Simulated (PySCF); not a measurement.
Excited-state calculation of C7H5N

The run: excited-state calculation of C7H5N, SMILES C#Cc1ccncc1. Method and program: TDA PBE0/def2-SVPD, vertical, gas phase, core orbitals frozen in the response (PySCF 2.14.0).

The geometry comes from this level: GFN2-xTB, MD frame at 5599.5 fs, 250 K.

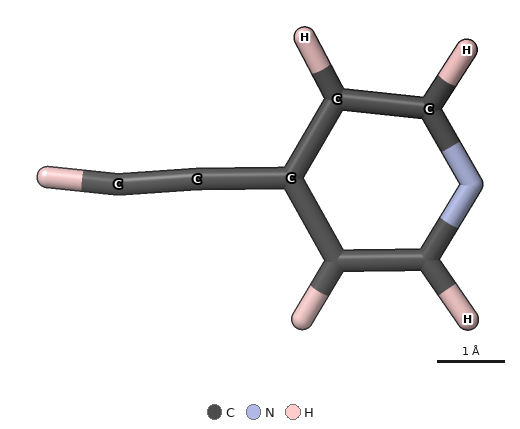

Fig. 1: The structure as given in the input (stick view, seen on its broad side). Bond lengths as drawn: C–C 1.20 to 1.43 Å, C–H 1.04 to 1.09 Å and C–N 1.31 to 1.34 Å.

Input file
```
{"job": {"kind": "uv", "xc": "PBE0", "basis": "def2-SVPD", "nstates": 4, "ntriplets": 0, "tda": true}, "charge": 0, "multiplicity": 1}
C      2.137545    -0.150368     2.092641
C      1.249396     0.485212     1.598348
C      0.226001     1.202929     0.943960
C     -0.745588     1.872793     1.660280
C     -1.660356     2.585508     0.873170
N     -1.714999     2.552216    -0.439922
C     -0.814146     1.821979    -1.108645
C      0.163613     1.129469    -0.482520
H      2.855483    -0.664555     2.693861
H     -0.657094     2.058215     2.701688
H     -2.320397     3.291140     1.380803
H     -0.906218     1.897357    -2.194527
H      0.842141     0.547687    -1.004504
```

The first line tells a small driver script what to run in PySCF; the rest is the geometry in Å.

Machine: 1 CPU thread, shared host.

Command:
```bash
OMP_NUM_THREADS=1 python <driver script> task.json out
```

Log
```
coarse grid: 11768 points
cycle   1  E = -323.7270079486  dE =  1.464e+00  |g| = 3.627e-01  |ddm| = 1.648e+01
cycle   2  E = -323.7277282667  dE = -7.203e-04  |g| = 3.826e-01  |ddm| = 4.295e+00
cycle   3  E = -323.7597599622  dE = -3.203e-02  |g| = 1.145e-01  |ddm| = 2.643e+00
cycle   4  E = -323.7624236318  dE = -2.664e-03  |g| = 4.099e-02  |ddm| = 5.914e-01
cycle   5  E = -323.7628105274  dE = -3.869e-04  |g| = 1.732e-02  |ddm| = 1.866e-01
cycle   6  E = -323.7628785419  dE = -6.801e-05  |g| = 5.345e-03  |ddm| = 5.298e-02
cycle   7  E = -323.7628853472  dE = -6.805e-06  |g| = 1.739e-03  |ddm| = 2.098e-02
final grid: 116312 points
cycle   8  E = -323.8092901741  dE = -2.945e-05  |g| = 5.725e-03  |ddm| = 1.614e-01
cycle   9  E = -323.8092879823  dE =  2.192e-06  |g| = 6.703e-03  |ddm| = 6.264e-02
cycle  10  E = -323.8092983672  dE = -1.038e-05  |g| = 1.510e-03  |ddm| = 2.768e-02
cycle  11  E = -323.8092989140  dE = -5.468e-07  |g| = 4.657e-04  |ddm| = 3.987e-03
cycle  12  E = -323.8092989679  dE = -5.389e-08  |g| = 1.133e-04  |ddm| = 1.358e-03
cycle  13  E = -323.8092989709  dE = -3.017e-09  |g| = 3.190e-05  |ddm| = 4.476e-04
cycle  14  E = -323.8092989711  dE = -1.868e-10  |g| = 1.767e-05  |ddm| = 1.449e-04
```

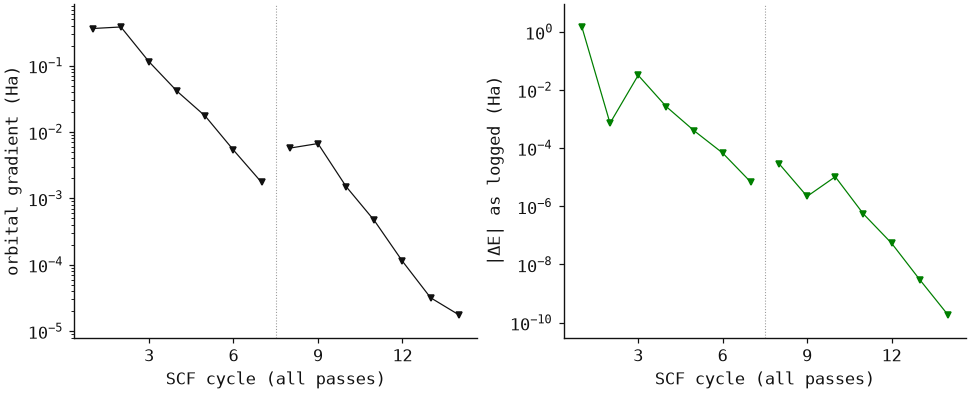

Fig. 2: Convergence of the self-consistent field: orbital gradient and size of the energy change against the SCF cycle. The dotted line marks the change from a coarse to the final integration grid. The first 7 cycles use a coarse grid, the final grid takes over at cycle 8, and the field converges after 14 cycles in all.

```
converged SCF energy = -323.8092989711

Static polarisability (au): isotropic 86.260, principal 48.226 84.191 126.363

Singlet excitations
state   eV       nm        f      main configurations
  1   4.3885    282.5   0.00438   H->L 0.94
  2   5.0680    244.6   0.00020   H->L+1 0.94
  3   5.2030    238.3   0.00572   H-3->L 0.69, H-2->L 0.20, H-1->L+1 0.08
  4   5.2906    234.3   0.01594   H-2->L 0.37, H-1->L+1 0.32, H-3->L 0.28
```

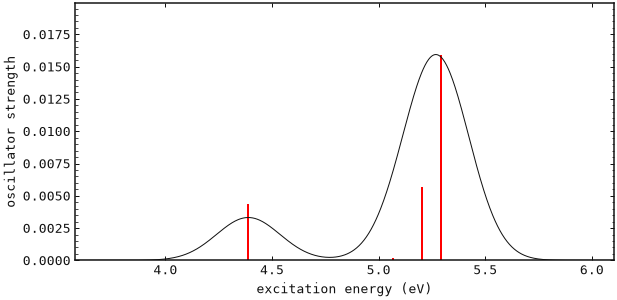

Fig. 3: Computed excitations as sticks (degenerate states added up, dark ones marked on the axis), with a Gaussian envelope of 0.35 eV full width at half maximum, scaled to the tallest. Of the 4 states the lowest lies at 4.39 eV (f = 0.004); the strongest line is at 5.29 eV, or 234 nm (f = 0.016).

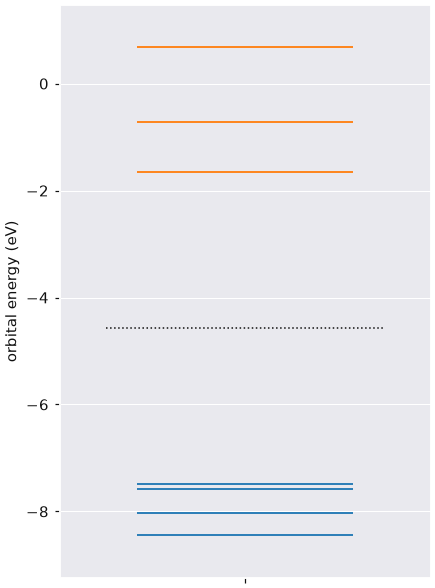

Fig. 4: Orbital energies near the frontier; the dotted line parts filled from empty levels, and levels within 0.02 eV of each other stand side by side. Highest filled −7.48 eV, lowest empty −1.65 eV, 5.83 eV apart.

Summary

| quantity | value |
| --- | --- |
| outcome | converged |
| total energy | −323.809299 hartree |
| HOMO | −7.48 eV |
| LUMO | −1.65 eV |
| dipole moment | 1.92 D |
| mean polarisability | 86.26 a.u. |
| lowest excitation | 4.39 eV |
| wall time | 32 s |
| peak memory | 0.84 GiB |

Hardware used: one thread of Arm Neoverse N1. The machine was shared with other jobs.
